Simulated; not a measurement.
# Li on Ta(110): the work function

The potential energy of an electron, averaged over planes parallel to the surface, for a clean slab of Ta(110) and one with Li on its upper face (PBE). Zero is each slab's Fermi level.

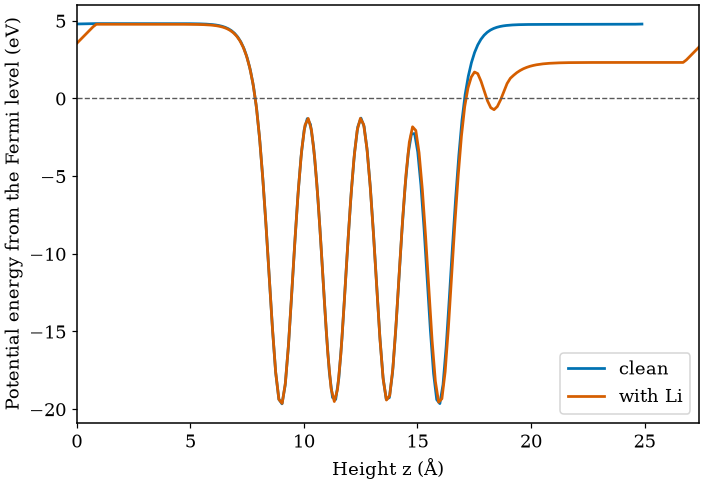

There is one Li atom to 15.5 Å² of surface. Li lowers the work function of the covered face from 4.77 to 2.32 eV; the bare lower face of the same slab stays at 4.77 eV. A drop means that the layer carries a dipole with its positive end outwards, of 0.21 e Å for each adsorbate. The slopes at the cell's edges are the counter-step of the dipole correction.

Unless a measurement is named, the values are calculated.

Run times and hardware (PBE, cutoff 420 eV), all on 4 threads of Arm Neoverse V1, shared host:

| run | formula | atoms | k-mesh | wall time |
| --- | --- | --- | --- | --- |
| relaxation of atoms | Ta | 4 | 12×12×1 | 21 s |
| relaxation of atoms and DOS | LiTa8 | 18 | 6×6×1 | 9.6 min |
